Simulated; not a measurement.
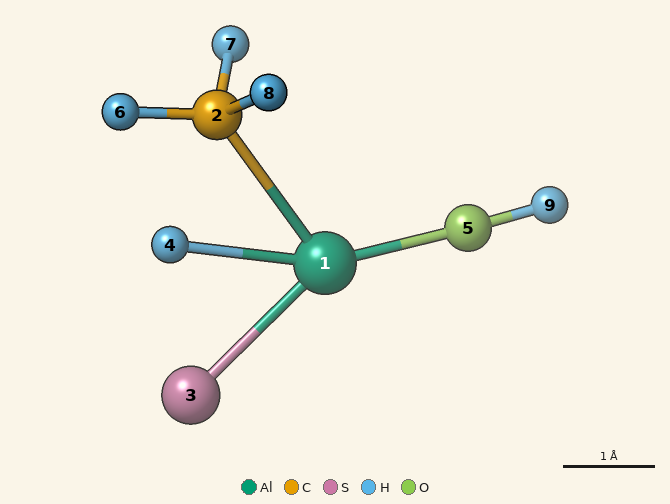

Figure made from data computed with an electronic-structure code.

Orthographic view. Depth is shown by fading: the farther an atom, the more it takes the colour of the background. Geometry: start.

Give the geometry as a Z-matrix, atoms in numerical order, with these reference atoms: 2 to 1; 3 to 1, 2; 4 to 1, 3, 2; 5 to 1, 4, 2; 6 to 2, 4, 3; 7 to 2, 6, 4; 8 to 2, 7, 6; 9 to 5, 2, 8.

```
Al 
C    1   2.190
S    1   2.083   2    98.8
H    1   1.796   3    54.0   2     0.0
O    1   1.652   4   158.9   2     0.0
H    2   1.103   4    76.1   3   180.0
H    2   1.103   6   106.5   4   121.2
H    2   1.103   7   110.1   6  -115.2
H    5   0.947   2   139.8   8   -55.3
```

Timing: the PBE0-D4/def2-SVP run behind this (9 atoms in its input) needed 38 s of wall time on 4 threads of Arm Neoverse V1. The host was shared, so the time is rough. The program was a development build.
